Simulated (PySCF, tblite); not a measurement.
# C3HClO: bond homolysis, EPR parameters, part 2 of 2

tblite 0.8.0 and PySCF 2.14.0. Atoms count from 0. The steps go on from the part before.

## 11. Single point (C₃HO radical): PBE0-D3(BJ)/def2-TZVP

Geometry: PBE0-D3(BJ)/def2-SVP.

The job: settings as JSON, then the geometry in Å.

```
{"job": {"kind": "sp", "xc": "PBE0", "basis": "def2-TZVP", "d3": "d3bj", "grid": 2}, "charge": 0, "multiplicity": 2}
O     -1.468945    -1.459412    -0.197532
C     -0.629308    -0.622962    -0.194597
C     -0.267982     0.770792    -0.058911
C      0.717475    -0.099014    -0.295761
H     -0.654925     1.775480     0.120259
```

Standard output:

```text
coarse grid: 4968 points
cycle   1  E = -189.7484682566  dE =  8.474e-01  |g| = 4.961e-01  |ddm| = 1.465e+00
cycle   2  E = -189.2033202345  dE =  5.451e-01  |g| = 1.256e+00  |ddm| = 1.420e+00
cycle   3  E = -189.8406281855  dE = -6.373e-01  |g| = 1.138e-01  |ddm| = 1.157e+00
cycle   4  E = -189.8443115804  dE = -3.683e-03  |g| = 8.303e-02  |ddm| = 1.687e-01
cycle   5  E = -189.8476747475  dE = -3.363e-03  |g| = 2.227e-02  |ddm| = 7.662e-02
cycle   6  E = -189.8478968209  dE = -2.221e-04  |g| = 7.018e-03  |ddm| = 1.965e-02
cycle   7  E = -189.8479219273  dE = -2.511e-05  |g| = 2.820e-03  |ddm| = 7.902e-03
cycle   8  E = -189.8479275119  dE = -5.585e-06  |g| = 7.518e-04  |ddm| = 4.396e-03
final grid: 50208 points
cycle   9  E = -189.8426635719  dE = -8.979e-06  |g| = 6.244e-03  |ddm| = 2.817e-02
cycle  10  E = -189.8426021684  dE =  6.140e-05  |g| = 1.408e-02  |ddm| = 1.254e-02
cycle  11  E = -189.8426777712  dE = -7.560e-05  |g| = 1.082e-03  |ddm| = 9.834e-03
cycle  12  E = -189.8426782970  dE = -5.258e-07  |g| = 3.313e-04  |ddm| = 1.115e-03
cycle  13  E = -189.8426783541  dE = -5.702e-08  |g| = 1.367e-04  |ddm| = 3.598e-04
cycle  14  E = -189.8426783700  dE = -1.592e-08  |g| = 6.307e-05  |ddm| = 1.712e-04
cycle  15  E = -189.8426783750  dE = -4.982e-09  |g| = 4.223e-05  |ddm| = 9.822e-05
converged SCF energy = -189.8426783750
```

It took 6.7 s on 1 thread of Arm Neoverse N1, shared host.

## 12. Single point (Cl radical): PBE0-D3(BJ)/def2-TZVP

Geometry: atom.

The job: settings as JSON, then the geometry in Å.

```
{"job": {"kind": "sp", "xc": "PBE0", "basis": "def2-TZVP", "d3": "d3bj", "grid": 2}, "charge": 0, "multiplicity": 2}
Cl     0.000000     0.000000     0.000000
```

Standard output:

```text
coarse grid: 1624 points
cycle   1  E = -459.9927204949  dE = -7.701e-02  |g| = 9.134e-02  |ddm| = 5.274e-01
cycle   2  E = -459.9967109288  dE = -3.990e-03  |g| = 1.676e-02  |ddm| = 7.045e-02
cycle   3  E = -459.9968541031  dE = -1.432e-04  |g| = 3.925e-03  |ddm| = 1.260e-02
cycle   4  E = -459.9968627245  dE = -8.621e-06  |g| = 6.556e-04  |ddm| = 3.786e-03
final grid: 11752 points
cycle   5  E = -459.9974062419  dE = -5.168e-06  |g| = 2.167e-03  |ddm| = 3.884e-03
cycle   6  E = -459.9974068259  dE = -5.840e-07  |g| = 1.279e-03  |ddm| = 2.528e-03
cycle   7  E = -459.9974072044  dE = -3.785e-07  |g| = 3.216e-05  |ddm| = 1.009e-03
cycle   8  E = -459.9974072050  dE = -6.254e-10  |g| = 8.183e-06  |ddm| = 5.386e-05
converged SCF energy = -459.9974072050
```

Run time: 0.3 s. Hardware: 1 thread of Arm Neoverse N1, shared host.

## 13. Optimising the geometry with GFN2-xTB

This step treats C₃ClO radical, labelled `O=c1[c]c1Cl` (the label fixes atoms and charge, not where charge and spin sit).

The job: settings as JSON, then the geometry in Å.

```
{"job": {"kind": "relax", "xc": "GFN2-xTB", "basis": "xTB"}, "charge": 0, "multiplicity": 2}
O     -1.511100    -1.466400    -0.184900
C     -0.698900    -0.604200    -0.196900
C     -0.263100     0.757200    -0.054200
C      0.670200    -0.142200    -0.294600
Cl     2.331300    -0.363200    -0.471100
```

Standard output:

```text
step      E/eV     max force
  0    -404.26552    2.266
  1    -404.28051    2.368
  2    -404.31757    0.924
  3    -404.32992    0.886
  4    -404.34128    0.473
  5    -404.36123    0.585
  6    -404.37396    0.657
  7    -404.38670    0.412
  8    -404.39665    0.335
  9    -404.40161    0.192
 10    -404.40266    0.121
 11    -404.40309    0.068
 12    -404.40341    0.084
 13    -404.40366    0.077
 14    -404.40374    0.039
 15    -404.40378    0.023
 16    -404.40380    0.027
 17    -404.40382    0.025
 18    -404.40383    0.011
 19    -404.40383    0.002
```

Step by step:

```csv
step,energy from step 0 (eV),largest force (eV/Å)
0,0.0000,2.2656
1,-0.0150,2.3680
2,-0.0521,0.9244
3,-0.0644,0.8858
4,-0.0758,0.4732
5,-0.0957,0.5847
6,-0.1084,0.6571
7,-0.1212,0.4122
8,-0.1311,0.3353
9,-0.1361,0.1917
10,-0.1371,0.1205
11,-0.1376,0.0679
12,-0.1379,0.0844
13,-0.1381,0.0772
14,-0.1382,0.0392
15,-0.1383,0.0229
16,-0.1383,0.0269
17,-0.1383,0.0247
18,-0.1383,0.0112
19,-0.1383,0.0022
```

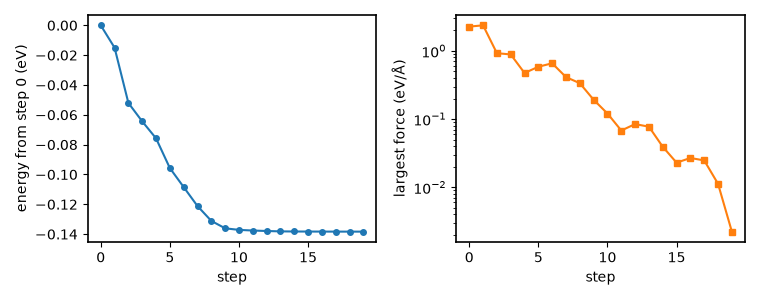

Energy and largest force along the relaxation.

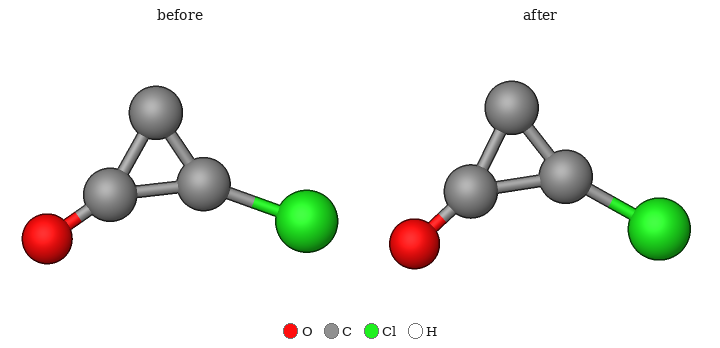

Before and after, at one scale.

Distances of close pairs at the start and the end, largest changes first:

```csv
bond,before (Å),after (Å),change (Å)
C3–Cl4,1.685,1.649,-0.036
C1–C3,1.448,1.479,+0.031
C2–C3,1.318,1.344,+0.026
C1–C2,1.437,1.426,-0.011
O0–C1,1.185,1.180,-0.004
```

The end geometry stands in the next job.

## 14. Infrared spectrum with GFN2-xTB

The job: settings as JSON, then the geometry in Å.

```
{"job": {"kind": "ir", "xc": "GFN2-xTB", "basis": "xTB"}, "charge": 0, "multiplicity": 2}
O     -1.378337    -1.522947    -0.217196
C     -0.693481    -0.562578    -0.177204
C     -0.335282     0.812073    -0.052939
C      0.685840    -0.036368    -0.264444
Cl     2.249752    -0.508891    -0.489976
```

Standard output:

```text
mode    cm-1     km/mol
  1     182.0      0.15
  2     337.1      3.07
  3     477.2     17.33
  4     511.0     26.48
  5     576.4      1.33
  6     854.9     17.47
  7     953.1     15.04
  8    1624.4    224.11
  9    2059.6    580.80
ZPE 45.313  H(298)-E 59.713  G(298)-E -30.377 kJ/mol  S 302.16 J/(mol K)
```

The strongest bands and the atoms that carry them (share of the mass-weighted mode):

```csv
cm⁻¹,km/mol,atoms
337,3.1,"C3 68 %, C2 20 %"
477,17.3,"C1 49 %, C3 18 %, C2 16 %, O0 16 %"
511,26.5,"C1 72 %, O0 13 %, C3 12 %"
576,1.3,"Cl4 42 %, C1 26 %, C2 19 %, C3 11 %"
855,17.5,"C3 58 %, C2 24 %"
953,15.0,"C2 49 %, O0 33 %"
1624,224.1,"C3 52 %, C2 36 %"
2060,580.8,"C1 64 %, O0 24 %"
```

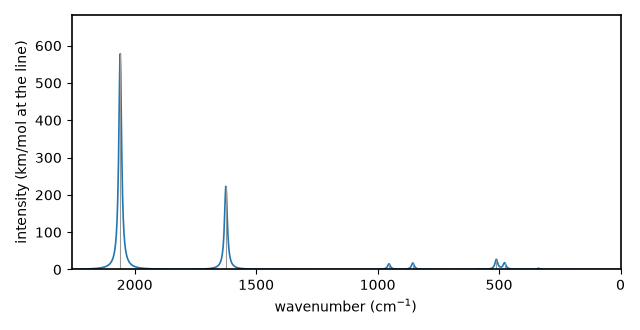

The infrared spectrum from these modes, unscaled. Lines are broadened to a width of 14 cm⁻¹ (Lorentzian).

## 15. Geometry optimisation at PBE0-D3(BJ)/def2-SVP

This step treats C3ClO radical, labelled `O=c1[c]c1Cl` (the label fixes atoms and charge, not where charge and spin sit).

The job: settings as JSON, then the geometry in Å.

```
{"job": {"xc": "PBE0", "basis": "def2-SVP", "d3": "d3bj", "grid": 1, "kind": "geom"}, "charge": 0, "multiplicity": 2}
O     -1.378337    -1.522947    -0.217196
C     -0.693481    -0.562578    -0.177204
C     -0.335282     0.812073    -0.052939
C      0.685840    -0.036368    -0.264444
Cl     2.249752    -0.508891    -0.489976
```

Standard output:

```text
step   0  E = -648.93455917  max force = 0.020395
step   1  E = -648.93567427  max force = 0.009134
step   2  E = -648.93599683  max force = 0.001153
step   3  E = -648.93600174  max force = 0.000497
step   4  E = -648.93596961  max force = 0.003531
step   5  E = -648.93598866  max force = 0.001857
step   6  E = -648.93599746  max force = 0.000528
step   7  E = -648.93599869  max force = 0.000203
optimisation converged
```

Run time: 30 s. Hardware: 1 thread of Arm Neoverse N1, shared host.

Along the way:

```csv
step,energy from step 0 (eV),largest force component (eV/Å)
0,0.0000,1.0488
1,-0.0303,0.4697
2,-0.0391,0.0593
3,-0.0393,0.0256
4,-0.0384,0.1816
5,-0.0389,0.0955
6,-0.0391,0.0272
7,-0.0392,0.0104
```

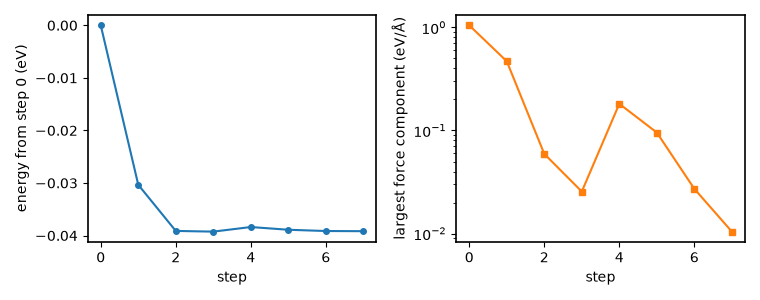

Energy and largest force along the relaxation.

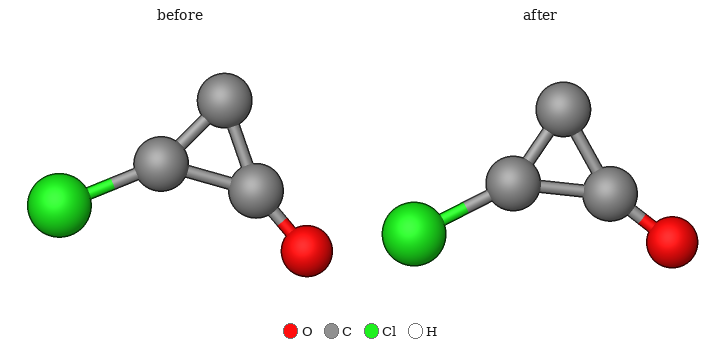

Before and after, at one scale.

Distances of close pairs at the start and the end, largest changes first:

```csv
bond,before (Å),after (Å),change (Å)
C3–Cl4,1.649,1.671,+0.022
C1–C2,1.426,1.444,+0.018
C1–C3,1.479,1.464,-0.015
C2–C3,1.344,1.339,-0.006
O0–C1,1.180,1.182,+0.002
```

The next job starts from the end point, and lists it.

```csv
at the end point,value
point group (found at 0.08 Å tolerance),Cs
"rotational constants (GHz, main isotopes)","14.139, 2.510, 2.132"
dipole moment (D),2.23
⟨S²⟩,0.756
```

## 16. Harmonic vibrations (C3ClO radical): PBE0-D3(BJ)/def2-SVP

The job: settings as JSON, then the geometry in Å.

```
{"job": {"xc": "PBE0", "basis": "def2-SVP", "d3": "d3bj", "grid": 2, "kind": "hessian"}, "charge": 0, "multiplicity": 2}
O     -1.583531    -1.260687    -0.123659
C     -0.716384    -0.457213    -0.150075
C     -0.123379     0.858204    -0.095611
C      0.711453    -0.168744    -0.296054
Cl     2.247621    -0.779305    -0.538811
```

Standard output:

```text
coarse grid: 5968 points
cycle   1  E = -648.7327861664  dE =  1.092e+00  |g| = 5.306e-01  |ddm| = 2.139e+00
cycle   2  E = -647.9611306258  dE =  7.717e-01  |g| = 1.437e+00  |ddm| = 1.998e+00
cycle   3  E = -648.8479166812  dE = -8.868e-01  |g| = 1.181e-01  |ddm| = 1.544e+00
cycle   4  E = -648.8485050444  dE = -5.884e-04  |g| = 1.178e-01  |ddm| = 3.131e-01
cycle   5  E = -648.8556990257  dE = -7.194e-03  |g| = 2.090e-02  |ddm| = 1.534e-01
cycle   6  E = -648.8559177879  dE = -2.188e-04  |g| = 7.605e-03  |ddm| = 3.339e-02
cycle   7  E = -648.8559548618  dE = -3.707e-05  |g| = 1.895e-03  |ddm| = 1.368e-02
cycle   8  E = -648.8559596857  dE = -4.824e-06  |g| = 1.019e-03  |ddm| = 7.503e-03
final grid: 56584 points
cycle   9  E = -648.9359911232  dE = -7.441e-08  |g| = 5.742e-03  |ddm| = 1.169e-02
cycle  10  E = -648.9359364544  dE =  5.467e-05  |g| = 1.300e-02  |ddm| = 1.681e-02
cycle  11  E = -648.9360038828  dE = -6.743e-05  |g| = 9.669e-04  |ddm| = 1.281e-02
cycle  12  E = -648.9360043695  dE = -4.866e-07  |g| = 2.682e-04  |ddm| = 1.563e-03
cycle  13  E = -648.9360044132  dE = -4.377e-08  |g| = 1.033e-04  |ddm| = 4.110e-04
cycle  14  E = -648.9360044255  dE = -1.227e-08  |g| = 6.341e-05  |ddm| = 1.960e-04
cycle  15  E = -648.9360044328  dE = -7.326e-09  |g| = 1.818e-05  |ddm| = 1.909e-04
cycle  16  E = -648.9360044337  dE = -8.229e-10  |g| = 8.678e-06  |ddm| = 8.493e-05
cycle  17  E = -648.9360044337  dE = -6.582e-11  |g| = 3.880e-06  |ddm| = 1.843e-05
converged SCF energy = -648.9360044337

mode    cm-1
  1     197.8
  2     323.0
  3     565.1
  4     604.4
  5     618.9
  6     908.4
  7     991.1
  8    1663.8
  9    2028.3
ZPE 47.258  H(298)-E 61.210  G(298)-E -28.144 kJ/mol  S 299.70 J/(mol K)
```

Wall time 92 s (1 thread of Arm Neoverse N1, shared host); peak memory 1.1 GiB.

Zero-point energy 47.26 kJ/mol (xTB gave 45.31).

## 17. Single point (C₃ClO radical): PBE0-D3(BJ)/def2-TZVP

Geometry: PBE0-D3(BJ)/def2-SVP.

The job: settings as JSON, then the geometry in Å.

```
{"job": {"kind": "sp", "xc": "PBE0", "basis": "def2-TZVP", "d3": "d3bj", "grid": 2}, "charge": 0, "multiplicity": 2}
O     -1.583531    -1.260687    -0.123659
C     -0.716384    -0.457213    -0.150075
C     -0.123379     0.858204    -0.095611
C      0.711453    -0.168744    -0.296054
Cl     2.247621    -0.779305    -0.538811
```

Standard output:

```text
coarse grid: 5968 points
cycle   1  E = -649.1998465178  dE =  1.126e+00  |g| = 5.305e-01  |ddm| = 1.631e+00
cycle   2  E = -648.4677000669  dE =  7.321e-01  |g| = 1.425e+00  |ddm| = 1.566e+00
cycle   3  E = -649.3071757438  dE = -8.395e-01  |g| = 1.154e-01  |ddm| = 1.304e+00
cycle   4  E = -649.3073973081  dE = -2.216e-04  |g| = 1.188e-01  |ddm| = 1.967e-01
cycle   5  E = -649.3144147546  dE = -7.017e-03  |g| = 2.204e-02  |ddm| = 1.046e-01
cycle   6  E = -649.3146334777  dE = -2.187e-04  |g| = 9.114e-03  |ddm| = 2.307e-02
cycle   7  E = -649.3146790709  dE = -4.559e-05  |g| = 2.173e-03  |ddm| = 9.658e-03
cycle   8  E = -649.3146841489  dE = -5.078e-06  |g| = 9.747e-04  |ddm| = 4.917e-03
final grid: 56584 points
cycle   9  E = -649.3106914277  dE = -1.405e-05  |g| = 5.980e-03  |ddm| = 3.297e-02
cycle  10  E = -649.3106391030  dE =  5.232e-05  |g| = 1.308e-02  |ddm| = 1.165e-02
cycle  11  E = -649.3107035923  dE = -6.449e-05  |g| = 1.197e-03  |ddm| = 9.359e-03
cycle  12  E = -649.3107041124  dE = -5.200e-07  |g| = 4.769e-04  |ddm| = 1.308e-03
cycle  13  E = -649.3107042309  dE = -1.185e-07  |g| = 1.475e-04  |ddm| = 4.679e-04
cycle  14  E = -649.3107042478  dE = -1.692e-08  |g| = 7.995e-05  |ddm| = 1.707e-04
cycle  15  E = -649.3107042553  dE = -7.429e-09  |g| = 3.471e-05  |ddm| = 1.184e-04
converged SCF energy = -649.3107042553
```

Wall time 12 s (1 thread of Arm Neoverse N1, shared host); peak memory 0.57 GiB.

## 18. Bond homolysis: PBE0-D3(BJ)/def2-TZVP

This step combines the energies above: geometries from PBE0-D3(BJ)/def2-SVP, zero-point and thermal terms from PBE0-D3(BJ)/def2-SVP.

The job: settings as JSON, then the geometry in Å.

```
{"job": {"kind": "bd", "cap": 8, "geom": {"xc": "PBE0", "basis": "def2-SVP", "d3": "d3bj", "grid": 1}, "hess": 1, "level": {"xc": "PBE0", "basis": "def2-TZVP", "d3": "d3bj"}}, "charge": 0, "multiplicity": 1}
O     -1.527314    -1.460258    -0.179626
C     -0.688204    -0.612826    -0.173872
C     -0.280527     0.764792    -0.057437
C      0.672743    -0.156809    -0.273986
Cl     2.334550    -0.359315    -0.482468
H     -0.500198     1.823614     0.090797
```

Output (the driver's rows laid out field by field):

```text
homolysis bond by bond, PBE0-D3(BJ)/def2-TZVP // PBE0-D3(BJ)/def2-SVP

row 1
  atoms                   3 4
  elements                C Cl
  length                  1.687
  fragments               formula C3HO, charge 0, multiplicity 2, smiles O=c1[c]c1, kept yes, pieces 1, point_group Cs, largest_spin C 0.502; formula Cl, charge 0, multiplicity 2, smiles [Cl], kept yes, pieces 1
  electronic              355.05
  zero_kelvin             344.54
  enthalpy                348.17
  free_energy             306.92

row 2
  atoms                   2 5
  elements                C H
  length                  1.0915
  fragments               formula C3ClO, charge 0, multiplicity 2, smiles O=c1[c]c1Cl, kept yes, pieces 1, point_group Cs, largest_spin C 0.51; formula H, charge 0, multiplicity 2, smiles [H], kept yes, pieces 1
  electronic              429.4
  zero_kelvin             397.74
  enthalpy                403.64
  free_energy             368.38
```

It took 4.8 min on 1 thread of Arm Neoverse N1, shared host.

Some single points behind these values are not shown above.

Dissociation energies (kJ/mol, gas phase, 298 K for the thermal columns):

```csv
bond,fragments,electronic,enthalpy,free energy
C3–Cl4,O=c1[c]c1 + [Cl],355.1,348.2,306.9
C2–H5,O=c1[c]c1Cl + [H],429.4,403.6,368.4
```

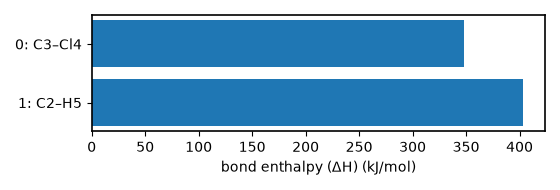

Dissociation energies, as enthalpies.

## 19. EPR parameters (C3HO radical): UKS B3LYP, pcH-1 on C H O

The job: settings as JSON, then the geometry in Å.

```
{"job": {"kind": "epr", "basis": "pcH-1"}, "charge": 0, "multiplicity": 2}
O     -1.468945    -1.459412    -0.197532
C     -0.629308    -0.622962    -0.194597
C     -0.267982     0.770792    -0.058911
C      0.717475    -0.099014    -0.295761
H     -0.654925     1.775480     0.120259
```

With the program's defaults for keys left out, this is: UKS B3LYP, pcH-1 on C H O, non-relativistic, mean-field spin-orbit, GIAO.

Standard output:

```text
UKS, coarse grid
  cycle   1  E = -189.88319700  |g| = 5.31e-01
  cycle   2  E = -189.15304348  |g| = 1.42e+00
  cycle   3  E = -189.98079453  |g| = 1.45e-01
  cycle   4  E = -189.98706054  |g| = 1.05e-01
  cycle   5  E = -189.99222521  |g| = 2.99e-02
  cycle   6  E = -189.99261648  |g| = 9.51e-03
  cycle   7  E = -189.99265910  |g| = 3.09e-03
  cycle   8  E = -189.99266449  |g| = 5.91e-04
UKS, final grid
  cycle   1  E = -189.99266535  |g| = 6.57e-04
  cycle   2  E = -189.99266469  |g| = 1.39e-03
  cycle   3  E = -189.99266562  |g| = 2.62e-04
  cycle   4  E = -189.99266565  |g| = 9.47e-05
  cycle   5  E = -189.99266566  |g| = 7.19e-05
  cycle   6  E = -189.99266567  |g| = 2.50e-05
internal stability: stable
E = -189.99266567 Eh   <S^2> = 0.7543 (exact 0.7500)
g shifts (ppm)      1          2          3
  rmc          -209       -209       -209
  gc             17          9         16
  oz_so       -1834       -832       4008
  total       -2026      -1033       3815
hyperfine (MHz)  atom isotope    a_iso     a_fc   dipolar eigenvalues
    0   17O     -18.99     -18.99    -82.84     39.80     43.04
    1   13C     -23.36     -23.36    -22.06    -11.77     33.84
    2   13C      -7.76      -7.76    -27.08    -17.99     45.07
    3   13C     177.34     177.34    -50.40    -44.59     95.00
    4    1H      54.96      54.96    -11.41     -2.36     13.77
```

It took 22 s on 1 thread of Arm Neoverse N1, shared host.

Principal g values 2.00029, 2.00129, 2.00613; g(iso) = 2.00257, against 2.00232 for a free electron.

Hyperfine couplings, nucleus by nucleus at this fixed geometry (no averaging over rotations):

```csv
nuclei,isotope,a(iso) (MHz),"a(iso) (G, at g = 2.0023)",largest dipolar term (MHz)
C3,13C,177.3,63.3,95.0
H4,1H,55.0,19.6,13.8
C1,13C,-23.4,-8.3,33.8
O0,17O,-19.0,-6.8,-82.8
C2,13C,-7.8,-2.8,45.1
```

Mulliken spin populations:

```csv
atom,value (e)
O0,0.24
C1,0.08
C2,0.19
C3,0.47
H4,0.02
```

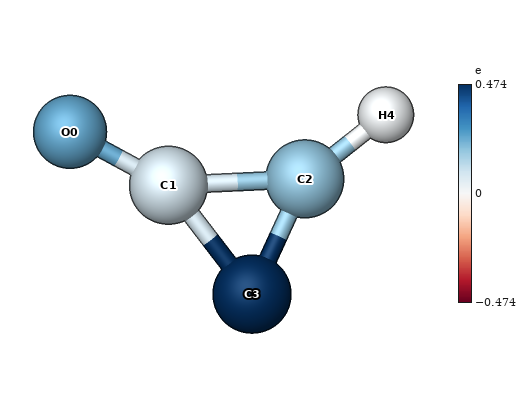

Mulliken spin populations, as colours on the atoms.

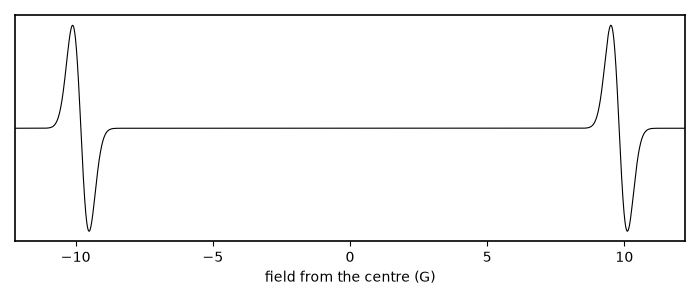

First-order isotropic spectrum (first derivative, main isotopes with spin only, couplings over 0.8 MHz, Gaussian width 0.3 G; couplings of the frozen geometry, rotation of groups not averaged beyond the rows shown).

## 20. Spectra of the species

The job: settings as JSON, then the geometry in Å.

```
{"job": {"kind": "bd", "cap": 8, "geom": {"xc": "PBE0", "basis": "def2-SVP", "d3": "d3bj", "grid": 1}, "hess": 1, "level": {"xc": "PBE0", "basis": "def2-TZVP", "d3": "d3bj"}, "spectra": true}, "charge": 0, "multiplicity": 1}
O     -1.527314    -1.460258    -0.179626
C     -0.688204    -0.612826    -0.173872
C     -0.280527     0.764792    -0.057437
C      0.672743    -0.156809    -0.273986
Cl     2.334550    -0.359315    -0.482468
H     -0.500198     1.823614     0.090797
```

Standard output:

```text
epr O=c1[c]c1 +0: UKS B3LYP, pcH-1 on C H O, non-relativistic, mean-field spin-orbit, GIAO
```

Wall time 22 s (1 thread of Arm Neoverse N1, shared host).

This step only lists the spectra that were run on the species above.

## 21. Results

This closing draws on all 2 parts.

| quantity | value |
| --- | --- |
| strongest single infrared mode (GFN2-xTB) | 2086 cm⁻¹, 872 km/mol |
| zero-point energy (GFN2-xTB) | 17.9 kcal/mol |
| point group | Cs |
| rotational constants (main isotopes) | 13.71, 2.36, 2.01 GHz |
| bond enthalpy (ΔH), C3–Cl4 (PBE0-D3(BJ)/def2-TZVP) | 348.2 kJ/mol |
| bond enthalpy (ΔH), C2–H5 (PBE0-D3(BJ)/def2-TZVP) | 403.6 kJ/mol |

What this shows: No mode is imaginary among the 12: a minimum at this level. The strongest single mode, at 2086 cm⁻¹, moves mainly C1. GFN2-xTB is a fitted tight-binding method: band positions and strengths are rough. Its intensities can rank the bands wrongly. The optimisation took 3 steps and gained 0.022 eV; among the close pairs (by a distance rule), C2–H5 changed most, from 1.068 to 1.091 Å (PBE0/def2-SVP). At PBE0-D3(BJ)/def2-TZVP the bond enthalpy (ΔH) runs from 348.2 kJ/mol (C3–Cl4) to 403.6 kJ/mol (C2–H5).
